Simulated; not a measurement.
The neptunium ion Np⁷³⁺ in the configuration [Ar] 3d2 (high spin). Method: scalar-relativistic Kohn-Sham, LDA (Slater exchange, Perdew-Wang correlation), spin-polarised, spherical densities, point nucleus; computed with the in-house radial solver.

```
Z 93
configuration [Ar] 3d2 4s0 4p0
relativity scalar-relativistic
functional lda,pw
spin polarised
nucleus point
c 137.035999084
```

Wanted: the radial spin density.

The curve integrates to 2 unpaired electrons, held by 3d (+2). Its largest value, 17.4 electrons/bohr, lies near r = 0.11 bohr. Regions of the opposite sign are negligible.

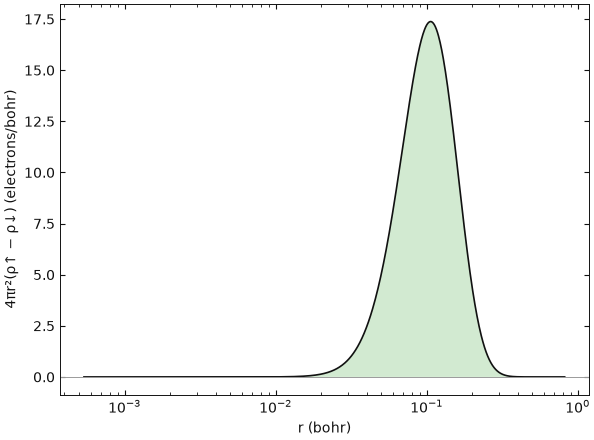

The run behind this took 0.14 s (wall time) on one thread (processor not recorded).
